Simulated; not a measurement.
# States layer by layer in La/Pt(100)

The density of states of La/Pt(100), projected onto the atoms of each layer (PBE, 6 × 6 k-points in the plane). Symbols along the top name the layers, the dashed line is the Fermi level. The brightest or darkest 1 % of values share one colour.

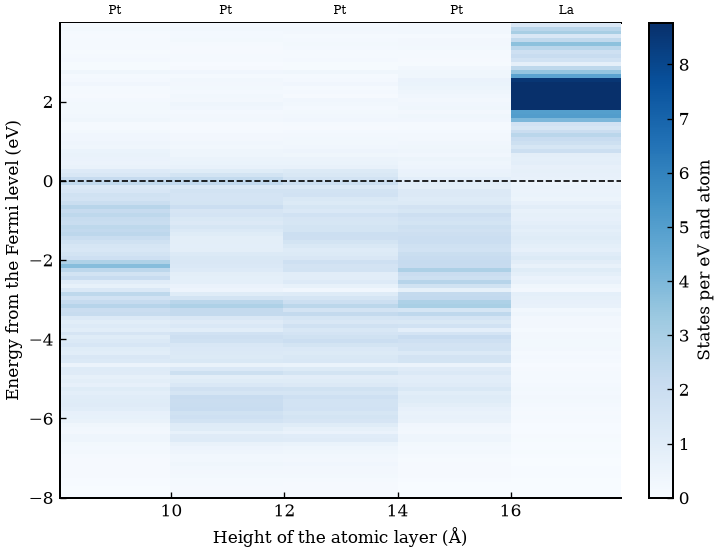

Within 1 eV of the Fermi level the Pt layer at 9.0 Å has the most states, 1.41 per eV and atom, and the La layer at 17.0 Å (one atom a cell, where full layers have four) the fewest, 0.87. There is one La atom to 30.7 Å² of surface. La sits on the upper face alone, in hollows; whether it would rather sit elsewhere isn't told here. The lower face is bare. Spin–orbit coupling is left out.

Values given without a source come from calculations.

Cost of the run (relaxation of atoms and DOS, PBE, LaPt16, 17 atoms, k-mesh 6×6×1, cutoff 420 eV): 7.7 min of wall time on 4 threads of Arm Neoverse V1, shared host.
